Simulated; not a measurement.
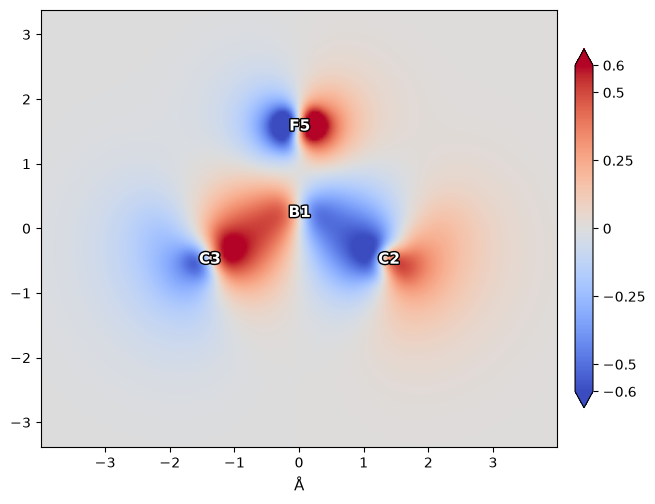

*C₂H₆BF. The HOMO on the plane of atoms C2, B1 and F5 (values in Å⁻³ᐟ²; the overall sign is arbitrary).*

The reactant side of a reaction path; geometry: PBE0-D4/def2-TZVP.

The calculation used an electronic-structure code, RKS PBE0-D4/def2-TZVPP.

```xyz
10

B    -0.2414    0.3970   -0.3053
C     0.9989    0.8006    0.5555
C    -0.8554   -1.0382   -0.3745
H    -0.7276   -1.5977    0.5548
F    -0.8213    1.3538   -1.0383
H     1.6971   -0.0251    0.7082
H     1.5333    1.6639    0.1541
H     0.6375    1.0848    1.5530
H    -1.9087   -1.0388   -0.6615
H    -0.3124   -1.6005   -1.1461
```

Q: Where does this orbital lie, and at what energy?

A: It lies mainly on C2 (about 25 %), C3 (about 25 %), B1 (about 20 %) and F5 (about 15 %). Its energy is −8.69 eV.

A run of the PBE0-D4/def2-TZVPP calculation behind this (10 atoms in its input) took 1.5 s on 4 threads of Arm Neoverse V1. The host was shared, and the program was a development build.
